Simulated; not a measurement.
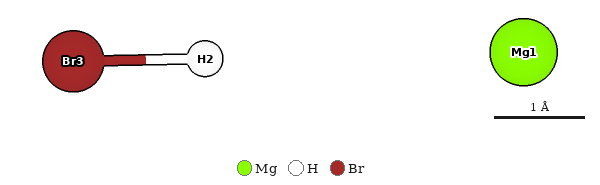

Figure 1. The structure (ball-and-stick view, seen at a tilt; atoms are numbered from 1 in the order of the input). Sticks mark near contacts. Bond lengths as drawn: Br–H 1.48 Å.

## MgHBr: a changed input and its effect

System: MgHBr.
Method of run A: RHF/def2-TZVPD.

Text and figures count atoms from 1; the logs count them from 0 in places.

## Input, run A
```yaml
crystal:
  periodic: [false, false, false]
  atoms:
    - { symbol: Mg, position_ang: [-3.583, 0.0, 0.0] }
    - { symbol: H, position_ang: [0.0, 0.0, 0.0] }
    - { symbol: Br, position_ang: [1.48, 0.0, 0.0] }
basis:
  gaussian: { orbitals: def2-TZVPD }
hamiltonian:
  xc: hf
output:
  forces: true
```

Launched with:
```bash
dft run input.yaml --threads 1 --pin off --max-ram 2560MiB --backend cpu --events-out ev --progress --plain --runs-dir out
```

Hardware: 1 thread of Arm Neoverse V2, 112 GiB of memory available, shared host.

## Output (run A)
```
Engine: dft, aarch64-unknown-linux-gnu
Functional definition: HF
  exchange = exact_x
  correlation = 0
902 factors; their error is unknown
mean field evaluation 1: about -75444.5539 eV, gradient 9.4e0 eV
mean field evaluation 2: about -75444.9069 eV, gradient 4.2e0 eV
mean field evaluation 4: about -75444.9591 eV, gradient 4.1e-1 eV
mean field evaluation 8: about -75446.4447 eV, gradient 1.4e0 eV
mean field evaluation 16: about -75446.0426 eV, gradient 9.4e0 eV
mean field -75446.44563782 eV, -2772.6057377524 hartree, gradient 6.3e-6 eV, S^2 0.000000; 0 other end points of the search recorded, 0 dependent functions left out
the calculation of the forces begins
reference -75446.44563782 eV, -2772.6057377524 hartree; 24, 24 occupied and 77, 77 virtual orbitals, 902 factors
Total energy: -75446.44563782 eV, -2772.6057377524 hartree
Atom 0 at    -3.583000     0.000000     0.000000 Å, force    -0.026683    -0.000000    -0.000000 eV/Å
Atom 1 at     0.000000     0.000000     0.000000 Å, force     1.705779    -0.000000    -0.000000 eV/Å
Atom 2 at     1.480000     0.000000     0.000000 Å, force    -1.679096     0.000000     0.000000 eV/Å
Dipole moment:    -0.311563    -0.000000     0.000000 e Å
```

For run B the input was changed thus:
```diff
-    - { symbol: Mg, position_ang: [-3.583, 0.0, 0.0] }
+    - { symbol: Mg, position_ang: [-2.679, 0.0, 0.0] }
-    - { symbol: Br, position_ang: [1.48, 0.0, 0.0] }
+    - { symbol: Br, position_ang: [1.273, 0.0, 0.0] }
```

Predict how the results change.

With the same method and basis, run B lies 9.7 kcal/mol higher. The largest force goes from 1.706 to 5.709 eV/Å.

## Output (run B)
```
Engine: dft, aarch64-unknown-linux-gnu
Functional definition: HF
  exchange = exact_x
  correlation = 0
902 factors; their error is unknown
mean field evaluation 1: about -75444.2014 eV, gradient 8.9e0 eV
mean field evaluation 2: about -75444.5086 eV, gradient 3.6e0 eV
mean field evaluation 4: about -75444.5534 eV, gradient 3.4e-1 eV
mean field evaluation 8: about -75446.0251 eV, gradient 1.8e-1 eV
mean field evaluation 16: about -75446.0251 eV, gradient 1.1e-5 eV
mean field -75446.02513672 eV, -2772.5902846219 hartree, gradient 1.1e-5 eV, S^2 0.000000; 0 other end points of the search recorded, 0 dependent functions left out
the calculation of the forces begins
reference -75446.02513672 eV, -2772.5902846219 hartree; 24, 24 occupied and 77, 77 virtual orbitals, 902 factors
Total energy: -75446.02513672 eV, -2772.5902846219 hartree
Atom 0 at    -2.679000     0.000000     0.000000 Å, force    -0.384431    -0.000000    -0.000000 eV/Å
Atom 1 at     0.000000     0.000000     0.000000 Å, force    -5.324331     0.000000    -0.000000 eV/Å
Atom 2 at     1.273000     0.000000     0.000000 Å, force     5.708762     0.000000     0.000000 eV/Å
Dipole moment:    -0.229694    -0.000000     0.000000 e Å
```

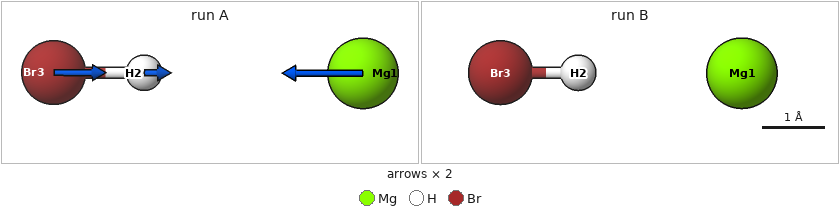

Figure 2. The two input geometries at one scale (ball-and-stick view, seen at a tilt). The blue arrows on the first give the shifts of the atoms after the best rigid fit, magnified 2 times. Mg1 moves most after the best rigid fit: 0.67 Å. Largest moves by element: Mg 0.67 Å, Br 0.44 Å, H 0.23 Å. Among the contacts that change: H2–Br3 1.480 → 1.273 Å.

## The two runs side by side

```csv
quantity,run A,run B
outcome,converged,converged
total energy (hartree),−2772.605738,−2772.590285
largest force (eV/Å),1.706,5.709
basis functions,101,101
wall time (shared host),1.3 s,1.3 s
```
